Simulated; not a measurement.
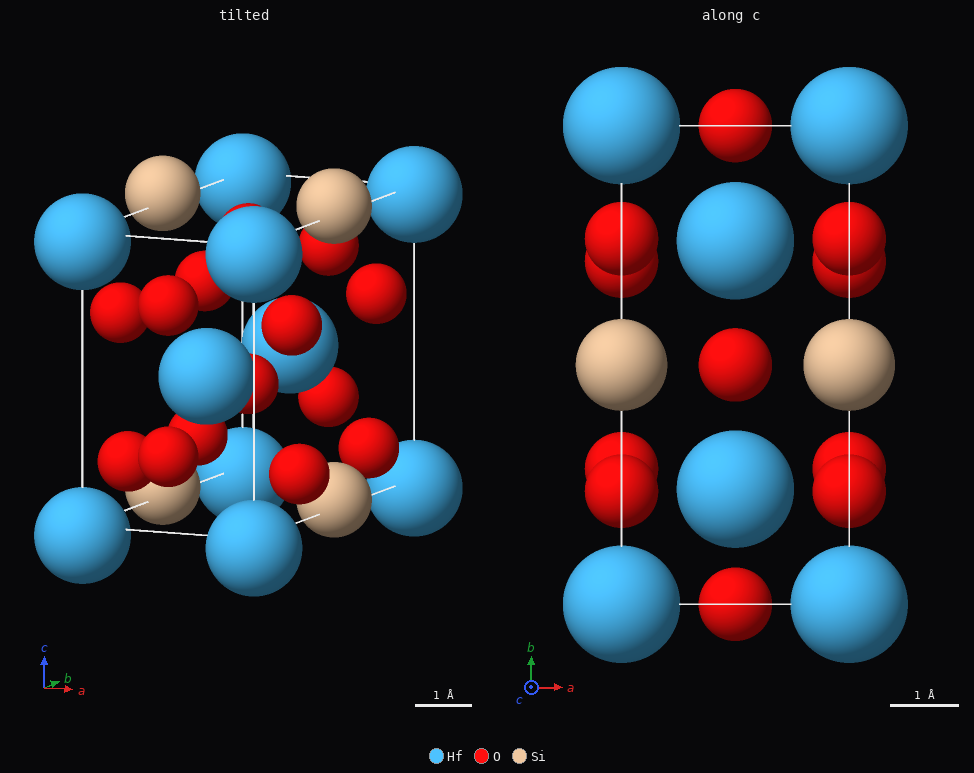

This spheres-only model is shown slightly off an axis and along the c axis. The wireframe shows the conventional unit cell. Some neighbours outside the box are added.

Hf₃SiO₈, space group Pmm2 (No. 25), a = 3.39 Å, b = 7.13 Å, c = 5.38 Å, α = 90.00°, β = 90.00°, γ = 90.00°.

Level of theory and settings: difference of finished runs, DFT, PBE0, plane waves, PAW, E_cut = 420 eV.

Q: What is the band gap, if any?

A: An insulator at this level, with a gap of 5.34 eV.

Origin of the cell: a structure type filled with these elements by a generator (whether the compound takes this form wasn't checked). Earlier steps of the study may have refined or changed the cell and positions. The program was used for an electronic-structure calculation on it.
